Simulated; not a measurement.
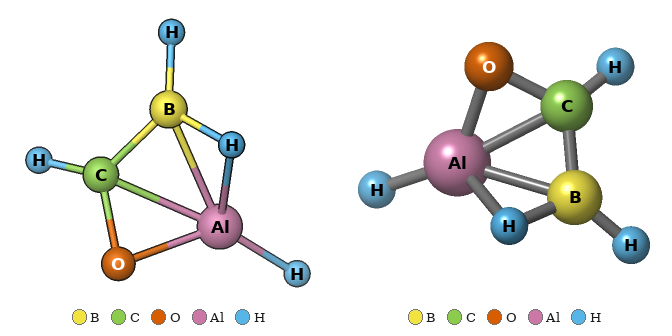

The same structure drawn twice, from different directions.

Computed geometry: PBE0-D4/def2-TZVP optimisation. No frequency run is at hand to confirm it as a minimum.

> What is the molecular formula?

CH4AlBO, 8 atoms: 1 carbon, 4 hydrogen, 1 aluminium, 1 boron and 1 oxygen.

> Give the symmetry (Schoenflies symbol).

C1.

> How many sets of symmetry-equivalent atoms are there?

8: 1 B, 1 C, 1 O, 1 Al, 1 H, 1 H, 1 H, 1 H.

> Count the bonded pairs by element.

2 B–H, 2 Al–H, 1 C–B, 1 C–O, 1 C–H, 1 Al–B, 1 Al–O, 1 C–Al. Sticks follow a distance rule.

Run time: the PBE0-D4/def2-TZVP run behind this (8 atoms in its input) needed 28 s (wall time) on 2 threads of Arm Neoverse V2. The host was shared, and the program was a development build.
